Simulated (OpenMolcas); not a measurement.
# Multiconfigurational calculation for Pa⁴⁺

- system: Pa⁴⁺, among 8 point charges of −2 e at 2.72 Å, cube (Oh), whose field is part of the energies.
- method: state-averaged SS-CASPT2, IPEA shift 0.25, imaginary shift 0.1 hartree, closed shells 6s 6p correlated, active space 1 electron in the shell 5f, basis ANO-RCC-VTZP, DKH2 scalar Hamiltonian, spin-orbit coupling by RASSI with atomic mean-field integrals (OpenMolcas)

Summary:

- outcome: converged
- energy of the lowest spin-free term: −27188.07992 hartree
- energy of the lowest spin-orbit level: −27188.09567 hartree
- CASPT2 correlation energy: −0.1974 hartree
- largest spread among components of a term: 34.2 cm⁻¹
- lowest reference weight: 0.950
- hardware: 1 CPU thread, shared host
- wall time: 4.8 s

Remarks:

Caveats: point charges have no covalency.

Input file:
```
&GATEWAY
Coord
1

Pa 0.0 0.0 0.0
Basis=ANO-RCC-VTZP
Group=XYZ
NoMove
AngMom=0.0 0.0 0.0
AMFI
XField
4 Angstrom 0
1.570393 1.570393 1.570393 -2.000000
1.570393 1.570393 -1.570393 -2.000000
1.570393 -1.570393 1.570393 -2.000000
1.570393 -1.570393 -1.570393 -2.000000
&SEWARD
&RASSCF
FileOrb=start.orb
Symmetry=2
Spin=2
nActEl=1 0 0
Inactive=21 22
Ras2=0 7
CIRoot=7 7 1
SDav=7
CIMx=300
Iter=120 100
PrWF=0.3
OrbListing=Nothing
MaxOrb=0
>>> COPY $Project.JobIph JOB001
&RASSI
NrOfJobIphs=1 7
1 2 3 4 5 6 7
IphNames
JOB001
EJob
SpinOrbit
DIPRint=1.0
SOCoupling=1000.0
Subsets=2
Property=9
'ANGMOM' 1 'ANGMOM' 2 'ANGMOM' 3 'MLTPL  1' 1 'MLTPL  1' 2 'MLTPL  1' 3
'AMFI' 1 'AMFI' 2 'AMFI' 3
SOProperty=3
'ANGMOM' 1 'ANGMOM' 2 'ANGMOM' 3
>>> COPY JOB001 $Project.JobIph
&CASPT2
Multistate=7 1 2 3 4 5 6 7
NoMult
Frozen=20 19
IPEA=0.25
Imaginary=0.1
MaxIter=60
WThr=0.0 0.3 0.05
PrWF=0.5
NoMix
```

The file start.orb holds starting orbitals from an earlier step. A driver script formed the levels outside the program, from RASSI's spin-orbit matrix and the CASPT2 energies (for multi-state variants, the effective Hamiltonian), averaged over the components of each term or state. The log and the time are those of the CASPT2 step.

Command:
```bash
OMP_NUM_THREADS=1 MOLCAS_MEM=2252 MOLCAS_PROJECT=a pymolcas a.inp > a.log  # once for each step of the input, in one work folder
```

Log (extracts):
```
--- CASPT2 ---
Orbital specifications:
      -----------------------

      Symmetry species                           1   2
                                                ag  au
      Frozen orbitals                           20  19
      Inactive orbitals                          1   3
      Active orbitals                            0   7
      Secondary orbitals                        36  34
      Deleted orbitals                           0   0
      Number of basis functions                 57  63
Type of calculation                        SS-CASPT2
      Fock operator                              state-specific
      IPEA shift                                 0.25
      Real shift                                 0.00
      Imaginary shift                            0.10
      The input orbitals will be transformed to quasi-canonical
Reference energy:      -27187.8825616480
      E2 (Non-variational):      -0.1972818308
      Shift correction:          -0.0001671897
      E2 (Variational):          -0.1974490205
      Total energy:          -27188.0800106685
      Residual norm:              0.0000001916
      Reference weight:           0.94974
      Contributions to the CASPT2 correlation energy
      Active & Virtual Only:          0.0000000001
      One Inactive Excited:          -0.0455017169
      Two Inactive Excited:          -0.1517801139
Reference energy:      -27187.8825616479
      E2 (Non-variational):      -0.1971269436
      Shift correction:          -0.0001661773
      E2 (Variational):          -0.1972931209
      Total energy:          -27188.0798547688
      Residual norm:              0.0000001870
      Reference weight:           0.94986
      Contributions to the CASPT2 correlation energy
      Active & Virtual Only:          0.0000000001
      One Inactive Excited:          -0.0453461370
      Two Inactive Excited:          -0.1517808066
::    CASPT2 Root  1     Total energy: -27188.08001067
::    CASPT2 Root  2     Total energy: -27188.07985477
::    CASPT2 Root  3     Total energy: -27188.07989911
::    CASPT2 Root  4     Total energy: -27188.07762886
::    CASPT2 Root  5     Total energy: -27188.07756776
::    CASPT2 Root  6     Total energy: -27188.07760365
::    CASPT2 Root  7     Total energy: -27188.06929635
```

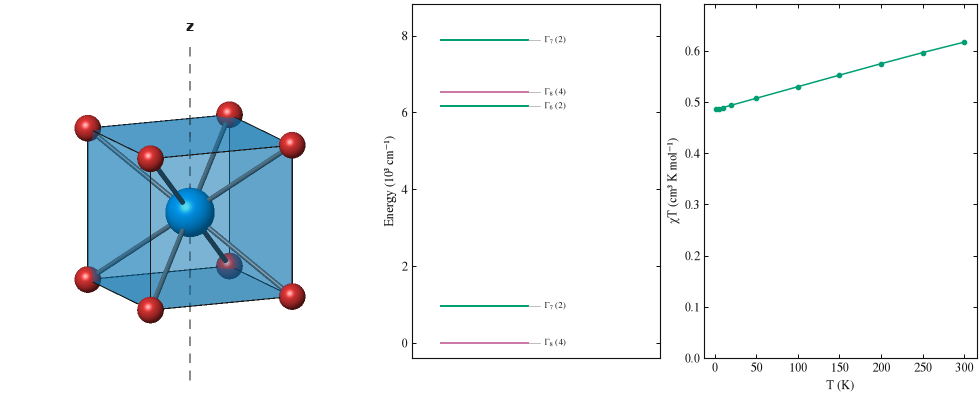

Fig. 1: Pa⁴⁺ (5f) among 8 point charges of −2 e at 2.72 Å, arranged as: cube (Oh), with its levels and susceptibility. Labels give the representation in O, Td, D4 or D3 as the site allows (double group for half-integer spin) where it could be assigned and, in brackets, the degeneracy; spin-free states, where drawn, share the zero of the spin-orbit levels. Powder susceptibility by Van Vleck's formula. The ground level is Γ₈, 4-fold degenerate, 100 % from states of spin multiplicity 2, effective J = 2.50, with |mJ| = 1/2 the largest share (50 %). The next level lies at 959 cm⁻¹ (Γ₇). The lowest J multiplet spreads over 959 cm⁻¹. χT is 0.485 cm³ K mol⁻¹ at 2 K and 0.617 at 300 K, an effective moment of 2.22 μB.
